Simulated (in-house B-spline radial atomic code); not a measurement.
**Np⁷¹⁺: excited configurations in jj coupling**

Wanted: excitation energies of Np⁷¹⁺ as differences of total energies (ΔSCF).

The numbers are computed with in-house B-spline radial atomic code version 1 (Dirac-Hartree-Fock, average of configuration, Fermi nucleus, basis-set limit), except any that are marked as measured or tabulated.

## Step 1: The atom as given

| Quantity | Value |
| --- | --- |
| element | neptunium (Z = 93) |
| charge | +71 |
| electrons | 22 |
| configuration | 1s2 2s2 2p6 3s2 3p6 3d-4 |
| Hamiltonian | Dirac-Coulomb |
| nucleus | Fermi, rms radius 5.744 fm |

In configurations, a minus sign after the shell means j = l − 1/2 and a plus sign j = l + 1/2; the count of electrons follows.

Settings of the run:

```ini
Z = 93
electrons = 22.0
configuration = 1s2 2s2 2p6 3s2 3p6 3d-4
hamiltonian = dirac
method = hf
spin_polarised = False
nucleus = fermi
rms_radius = 5.743554869145866
mass_number = 237
atomic_mass = 237.04817164
speed_of_light = 137.035999084
```

The reference is known from an earlier run: -23273.668699 hartree in all. Up to eight levels, counted from the top:

```
orbital  occupation  energy (eV)  <r> (bohr)
  1s1/2           2    -125134.0     0.01344
  2s1/2           2     -28043.0     0.05527
  2p1/2           2     -27274.7     0.04476
  2p3/2           4     -23155.8     0.05482
  3s1/2           2     -10691.0      0.1389
  3p1/2           2     -10390.5      0.1297
  3p3/2           4     -9297.04      0.1459
  3d3/2           4     -8900.62      0.1244
```

## Step 2: 1s2 2s2 2p6 3s2 3p-1 3p+4 3d+4 7s1

The settings differ from step 1 so:

```diff
@@ -2,3 +2,3 @@
 electrons = 22.0
-configuration = 1s2 2s2 2p6 3s2 3p6 3d-4
+configuration = 1s2 2s2 2p6 3s2 3p-1 3p+4 3d+4 7s1
 hamiltonian = dirac
```

Main fields of the result record, rounded:

```text
status: converged
scf [iteration, energy, orbital gradient]:
  - [1, -22848.9041991, 16.3]
  - [2, -22920.7928466, 0.783]
  - [3, -22920.9998824, 0.368]
  - [4, -22921.0455375, 0.173]
  - [5, -22921.0584038, 0.0105]
  - [6, -22921.058452, 2.08e-05]
  - [7, -22921.058452, 2.73e-07]
energy [hartree]: {"total": -22921.058452, "kinetic": 29141.2294734, "nuclear": -54299.8641983, "coulomb": 2489.76677791, "exact_exchange": -252.190505046}
breit [hartree]: {"gaunt": 36.76794, "retardation": -3.587269, "frequency_dependence": -1.043556}
qed [hartree]: {"self_energy": 35.10821, "uehling": -8.926098, "wichmann_kroll": 0.48074}
total_with_corrections [hartree]: -22862.2236533
orbitals [hartree, bohr; first row names the columns]:
  - ["name", "occ", "eps", "<r>"]
  - ["1s1/2", 2.0, -4609.1019, 0.013435]
  - ["2s1/2", 2.0, -1038.7686, 0.055198]
  - ["2p1/2", 2.0, -1009.5234, 0.044677]
  - ["2p3/2", 4.0, -859.9203, 0.054771]
  - ["3s1/2", 2.0, -397.74297, 0.13834]
  - ["3p1/2", 1.0, -385.81156, 0.12926]
  - ["3p3/2", 4.0, -347.4613, 0.14495]
  - ["3d5/2", 4.0, -324.46667, 0.12834]
  - ["7s1/2", 1.0, -60.003878, 0.89925]
sum_r [bohr^k]: {"-1": 584.0257, "1": 2.844042, "2": 1.167664}
energy_minus_base [hartree]: 352.610247
energy_minus_base_with_corrections [hartree]: 351.141667
```

It took 0.36 s on 1 thread, shared host.

energy_minus_base is the energy less that of the reference run.

## Step 3: Run with 1s2 2s2 2p6 3s2 3p-2 3p+3 3d+4 7d-1

The settings differ from step 2 so:

```diff
@@ -2,3 +2,3 @@
 electrons = 22.0
-configuration = 1s2 2s2 2p6 3s2 3p-1 3p+4 3d+4 7s1
+configuration = 1s2 2s2 2p6 3s2 3p-2 3p+3 3d+4 7d-1
 hamiltonian = dirac
```

Main fields:

```text
status: converged
scf [iteration, energy, orbital gradient]:
  - [1, -22882.1962213, 18.8]
  - [2, -22954.0104556, 0.769]
  - [3, -22954.2219494, 0.36]
  - [4, -22954.268553, 0.168]
  - [5, -22954.2816694, 0.0113]
  - [6, -22954.2817193, 2.75e-05]
  - [7, -22954.2817193, 2.13e-07]
energy [hartree]: {"total": -22954.2817193, "kinetic": 29276.6985232, "nuclear": -54482.2240167, "coulomb": 2503.6033181, "exact_exchange": -252.35954386}
breit [hartree]: {"gaunt": 37.09043, "retardation": -3.582801, "frequency_dependence": -0.9726591}
qed [hartree]: {"self_energy": 35.07981, "uehling": -8.942673, "wichmann_kroll": 0.4818868}
total_with_corrections [hartree]: -22895.0932458
orbitals [hartree, bohr; first row names the columns]:
  - ["name", "occ", "eps", "<r>"]
  - ["1s1/2", 2.0, -4607.5724, 0.013436]
  - ["2s1/2", 2.0, -1037.9721, 0.055216]
  - ["2p1/2", 2.0, -1009.1525, 0.044638]
  - ["2p3/2", 4.0, -858.96751, 0.054835]
  - ["3s1/2", 2.0, -397.3918, 0.1384]
  - ["3p1/2", 2.0, -385.10409, 0.1294]
  - ["3p3/2", 3.0, -347.24427, 0.14499]
  - ["3d5/2", 4.0, -323.86283, 0.12843]
  - ["7d3/2", 1.0, -55.598004, 0.92869]
sum_r [bohr^k]: {"-1": 585.9867, "1": 2.858879, "2": 1.230632}
energy_minus_base [hartree]: 319.38698
energy_minus_base_with_corrections [hartree]: 318.272075
```

Wall time 0.4 s (1 thread, shared host).

## Step 4: Run with 1s2 2s2 2p6 3s2 3p-2 3p+3 3d-4 3d+1

The settings differ from step 3 so:

```diff
@@ -2,3 +2,3 @@
 electrons = 22.0
-configuration = 1s2 2s2 2p6 3s2 3p-2 3p+3 3d+4 7d-1
+configuration = 1s2 2s2 2p6 3s2 3p-2 3p+3 3d-4 3d+1
 hamiltonian = dirac
```

Main fields:

```text
status: converged
scf [iteration, energy, orbital gradient]:
  - [1, -23176.0407688, 18.7]
  - [2, -23249.6295888, 0.811]
  - [3, -23249.8950303, 0.376]
  - [4, -23249.9526591, 0.174]
  - [5, -23249.9685578, 0.0129]
  - [6, -23249.9686327, 2.26e-05]
  - [7, -23249.9686327, 9.05e-08]
energy [hartree]: {"total": -23249.9686327, "kinetic": 29635.7681132, "nuclear": -55276.3356817, "coulomb": 2654.10733759, "exact_exchange": -263.508401755}
breit [hartree]: {"gaunt": 38.00151, "retardation": -3.645416, "frequency_dependence": -0.9535827}
qed [hartree]: {"self_energy": 34.9996, "uehling": -8.937118, "wichmann_kroll": 0.4815947}
total_with_corrections [hartree]: -23189.9875818
orbitals [hartree, bohr; first row names the columns]:
  - ["name", "occ", "eps", "<r>"]
  - ["1s1/2", 2.0, -4598.9347, 0.013436]
  - ["2s1/2", 2.0, -1030.0339, 0.055266]
  - ["2p1/2", 2.0, -1001.9345, 0.044745]
  - ["2p3/2", 4.0, -850.42552, 0.054867]
  - ["3s1/2", 2.0, -392.16536, 0.13896]
  - ["3p1/2", 2.0, -381.3629, 0.12982]
  - ["3p3/2", 3.0, -341.55896, 0.14587]
  - ["3d3/2", 4.0, -326.53612, 0.12457]
  - ["3d5/2", 1.0, -317.98362, 0.12933]
sum_r [bohr^k]: {"-1": 594.5255, "1": 2.049115, "2": 0.2768521}
energy_minus_base [hartree]: 23.7000667
energy_minus_base_with_corrections [hartree]: 23.3777389
```

Wall time 0.4 s (1 thread, shared host).

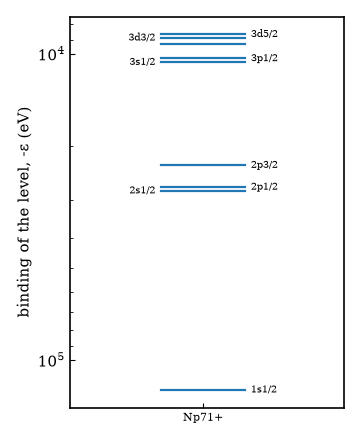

Orbital energies of this run on a logarithmic scale.

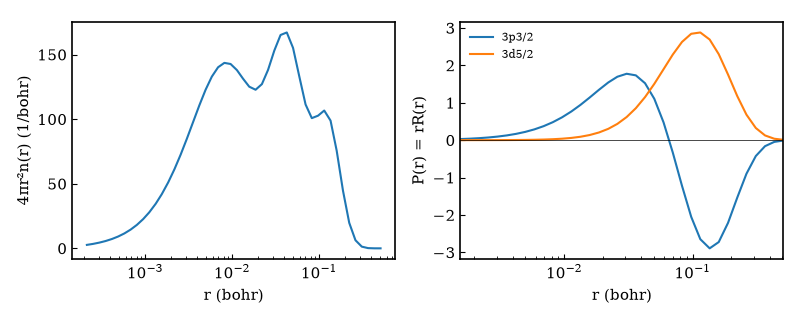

Radial density (left) and the radial functions of 3p3/2, 3d5/2 (right).

On the record's full grid the radial density has clear maxima near r = 0.0082, 0.043, 0.12 bohr.

X-ray form factor of the spherical density:

```
sinθ/λ (1/Å)  f (electrons)
           0         22.000
         0.1         21.980
         0.2         21.919
         0.3         21.817
         0.4         21.677
         0.6         21.283
         0.8         20.749
           1         20.091
         1.4         18.484
         1.8         16.634
         2.5         13.320
           4          8.117
           6          5.361
```

## Step 5: Run with 1s2 2s2 2p6 3s2 3p6 3d+3 7p+1

The settings differ from step 4 so:

```diff
@@ -2,3 +2,3 @@
 electrons = 22.0
-configuration = 1s2 2s2 2p6 3s2 3p-2 3p+3 3d-4 3d+1
+configuration = 1s2 2s2 2p6 3s2 3p6 3d+3 7p+1
 hamiltonian = dirac
```

Main fields:

```text
status: converged
scf [iteration, energy, orbital gradient]:
  - [1, -22909.6740656, 16.0]
  - [2, -22978.6752047, 0.565]
  - [3, -22978.8592739, 0.266]
  - [4, -22978.9000649, 0.125]
  - [5, -22978.9116396, 0.00762]
  - [6, -22978.9116795, 2.33e-05]
  - [7, -22978.9116795, 1.69e-07]
energy [hartree]: {"total": -22978.9116795, "kinetic": 29320.9637231, "nuclear": -54542.1187903, "coulomb": 2497.68297693, "exact_exchange": -255.439589184}
breit [hartree]: {"gaunt": 37.40115, "retardation": -3.630976, "frequency_dependence": -1.026776}
qed [hartree]: {"self_energy": 35.16064, "uehling": -8.943134, "wichmann_kroll": 0.4819817}
total_with_corrections [hartree]: -22919.4341224
orbitals [hartree, bohr; first row names the columns]:
  - ["name", "occ", "eps", "<r>"]
  - ["1s1/2", 2.0, -4607.238, 0.013437]
  - ["2s1/2", 2.0, -1038.5587, 0.055221]
  - ["2p1/2", 2.0, -1009.5805, 0.044655]
  - ["2p3/2", 4.0, -859.56813, 0.054784]
  - ["3s1/2", 2.0, -398.15821, 0.13831]
  - ["3p1/2", 2.0, -385.62766, 0.12932]
  - ["3p3/2", 4.0, -347.39291, 0.14497]
  - ["3d5/2", 3.0, -324.58666, 0.12831]
  - ["7p3/2", 1.0, -56.737935, 0.93746]
sum_r [bohr^k]: {"-1": 586.6308, "1": 2.883301, "2": 1.248886}
energy_minus_base [hartree]: 294.75702
energy_minus_base_with_corrections [hartree]: 293.931198
```

Wall time 0.36 s (1 thread, shared host).

## Step 6: Configuration 1s2 2s2 2p6 3s2 3p-2 3p+3 3d-3 3d+1 5f-1

The settings differ from step 5 so:

```diff
@@ -2,3 +2,3 @@
 electrons = 22.0
-configuration = 1s2 2s2 2p6 3s2 3p6 3d+3 7p+1
+configuration = 1s2 2s2 2p6 3s2 3p-2 3p+3 3d-3 3d+1 5f-1
 hamiltonian = dirac
```

Main fields:

```text
status: converged
scf [iteration, energy, orbital gradient]:
  - [1, -22957.0711754, 18.8]
  - [2, -23030.008559, 0.778]
  - [3, -23030.2409951, 0.363]
  - [4, -23030.2919148, 0.169]
  - [5, -23030.3061329, 0.0118]
  - [6, -23030.3061919, 2.43e-05]
  - [7, -23030.3061919, 1.45e-07]
energy [hartree]: {"total": -23030.3061919, "kinetic": 29402.9656753, "nuclear": -54727.2921147, "coulomb": 2546.24195721, "exact_exchange": -252.22170965}
breit [hartree]: {"gaunt": 37.53148, "retardation": -3.588834, "frequency_dependence": -0.9551551}
qed [hartree]: {"self_energy": 35.01884, "uehling": -8.941286, "wichmann_kroll": 0.4818164}
total_with_corrections [hartree]: -22970.724797
orbitals [hartree, bohr; first row names the columns]:
  - ["name", "occ", "eps", "<r>"]
  - ["1s1/2", 2.0, -4604.9168, 0.013436]
  - ["2s1/2", 2.0, -1035.5849, 0.055231]
  - ["2p1/2", 2.0, -1007.4717, 0.044703]
  - ["2p3/2", 4.0, -856.04442, 0.05482]
  - ["3s1/2", 2.0, -395.67328, 0.13851]
  - ["3p1/2", 2.0, -384.74781, 0.12938]
  - ["3p3/2", 3.0, -344.98739, 0.14525]
  - ["3d3/2", 3.0, -330.55506, 0.12392]
  - ["3d5/2", 1.0, -321.91543, 0.12863]
  - ["5f5/2", 1.0, -106.77649, 0.42057]
sum_r [bohr^k]: {"-1": 588.6219, "1": 2.338481, "2": 0.4581432}
energy_minus_base [hartree]: 243.362507
energy_minus_base_with_corrections [hartree]: 242.640524
```

Run time: 0.47 s. Hardware: 1 thread, shared host.

## Step 7: Configuration 1s2 2s2 2p6 3s2 3p6 3d+4

The settings differ from step 6 so:

```diff
@@ -2,3 +2,3 @@
 electrons = 22.0
-configuration = 1s2 2s2 2p6 3s2 3p-2 3p+3 3d-3 3d+1 5f-1
+configuration = 1s2 2s2 2p6 3s2 3p6 3d+4
 hamiltonian = dirac
```

Main fields:

```text
status: converged
scf [iteration, energy, orbital gradient]:
  - [1, -23171.6852686, 15.9]
  - [2, -23241.1462061, 0.59]
  - [3, -23241.3554608, 0.276]
  - [4, -23241.4014598, 0.13]
  - [5, -23241.4143744, 0.00822]
  - [6, -23241.4144247, 2.08e-05]
  - [7, -23241.4144247, 2.19e-07]
energy [hartree]: {"total": -23241.4144247, "kinetic": 29580.2192434, "nuclear": -55186.2704437, "coulomb": 2628.52509739, "exact_exchange": -263.888321805}
breit [hartree]: {"gaunt": 37.69307, "retardation": -3.684758, "frequency_dependence": -1.026238}
qed [hartree]: {"self_energy": 35.15198, "uehling": -8.939151, "wichmann_kroll": 0.4817632}
total_with_corrections [hartree]: -23181.7030491
orbitals [hartree, bohr; first row names the columns]:
  - ["name", "occ", "eps", "<r>"]
  - ["1s1/2", 2.0, -4600.2124, 0.013437]
  - ["2s1/2", 2.0, -1031.7819, 0.055251]
  - ["2p1/2", 2.0, -1002.6143, 0.044674]
  - ["2p3/2", 4.0, -852.89195, 0.054835]
  - ["3s1/2", 2.0, -393.29544, 0.13877]
  - ["3p1/2", 2.0, -380.45097, 0.12983]
  - ["3p3/2", 4.0, -342.79782, 0.14557]
  - ["3d5/2", 4.0, -319.32708, 0.12901]
sum_r [bohr^k]: {"-1": 593.5571, "1": 2.081621, "2": 0.2864174}
energy_minus_base [hartree]: 32.2542747
energy_minus_base_with_corrections [hartree]: 31.6622716
```

Wall time 0.27 s (1 thread, shared host).

## Step 8: Configuration 1s2 2s2 2p6 3s2 3p6 3d-1 3d+3

The settings differ from step 7 so:

```diff
@@ -2,3 +2,3 @@
 electrons = 22.0
-configuration = 1s2 2s2 2p6 3s2 3p6 3d+4
+configuration = 1s2 2s2 2p6 3s2 3p6 3d-1 3d+3
 hamiltonian = dirac
```

Main fields:

```text
status: converged
scf [iteration, energy, orbital gradient]:
  - [1, -23179.1721873, 15.9]
  - [2, -23248.9863676, 0.595]
  - [3, -23249.219369, 0.278]
  - [4, -23249.2702043, 0.13]
  - [5, -23249.2843281, 0.00873]
  - [6, -23249.2843899, 1.92e-05]
  - [7, -23249.2843899, 2.94e-07]
energy [hartree]: {"total": -23249.2843899, "kinetic": 29604.6947009, "nuclear": -55223.2168692, "coulomb": 2628.79539446, "exact_exchange": -259.557616044}
breit [hartree]: {"gaunt": 37.78054, "retardation": -3.685936, "frequency_dependence": -1.02042}
qed [hartree]: {"self_energy": 35.1323, "uehling": -8.93874, "wichmann_kroll": 0.4817424}
total_with_corrections [hartree]: -23189.5002098
orbitals [hartree, bohr; first row names the columns]:
  - ["name", "occ", "eps", "<r>"]
  - ["1s1/2", 2.0, -4599.8092, 0.013437]
  - ["2s1/2", 2.0, -1031.4794, 0.055256]
  - ["2p1/2", 2.0, -1002.545, 0.044696]
  - ["2p3/2", 4.0, -852.41031, 0.054831]
  - ["3s1/2", 2.0, -393.19423, 0.1388]
  - ["3p1/2", 2.0, -380.80113, 0.12981]
  - ["3p3/2", 4.0, -342.51441, 0.14564]
  - ["3d3/2", 1.0, -327.20921, 0.12434]
  - ["3d5/2", 3.0, -319.16014, 0.12907]
sum_r [bohr^k]: {"-1": 593.9543, "1": 2.07742, "2": 0.2853039}
energy_minus_base [hartree]: 24.3843095
energy_minus_base_with_corrections [hartree]: 23.8651109
```

Wall time 0.34 s (1 thread, shared host).

## Step 9: The excitation energies

| net move | configuration | energy above the reference (eV) | with Breit, QED, recoil (eV) | largest <r> (bohr) |
| --- | --- | --- | --- | --- |
| 3p3/2 → 3d5/2 | 1s2 2s2 2p6 3s2 3p-2 3p+3 3d-4 3d+1 | 644.91 | 636.14 | 0.146 |
| 3×3d3/2 → 3×3d5/2 | 1s2 2s2 2p6 3s2 3p6 3d-1 3d+3 | 663.53 | 649.40 | 0.146 |
| 4×3d3/2 → 4×3d5/2 | 1s2 2s2 2p6 3s2 3p6 3d+4 | 877.68 | 861.57 | 0.146 |
| 3d3/2, 3p3/2 → 3d5/2, 5f5/2 | 1s2 2s2 2p6 3s2 3p-2 3p+3 3d-3 3d+1 5f-1 | 6622.23 | 6602.59 | 0.421 |
| 4×3d3/2 → 3×3d5/2, 7p3/2 | 1s2 2s2 2p6 3s2 3p6 3d+3 7p+1 | 8020.75 | 7998.28 | 0.937 |
| 4×3d3/2, 3p3/2 → 4×3d5/2, 7d3/2 | 1s2 2s2 2p6 3s2 3p-2 3p+3 3d+4 7d-1 | 8690.96 | 8660.62 | 0.929 |
| 4×3d3/2, 3p1/2 → 4×3d5/2, 7s | 1s2 2s2 2p6 3s2 3p-1 3p+4 3d+4 7s1 | 9595.01 | 9555.05 | 0.899 |

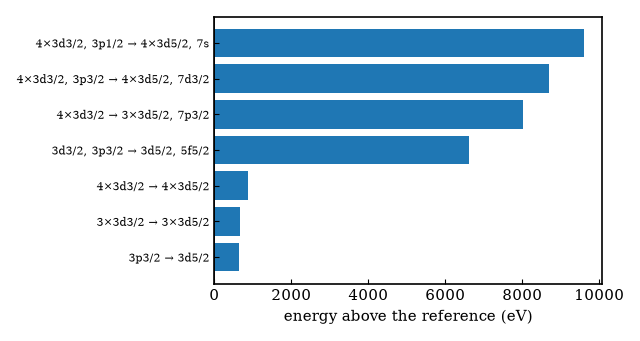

The configurations in order of energy, labelled by the net move of electrons.

**Reading.** At the bottom stands 3p3/2 → 3d5/2 (644.91 eV), at the top 4×3d3/2, 3p1/2 → 4×3d5/2, 7s (9595.01 eV). 1 of them lies more than 2 % above the ionisation threshold that Koopmans' theorem gives (8900.62 eV), where such states can decay by emitting an electron. These are averages over configurations, without correlation, not spectroscopic levels.
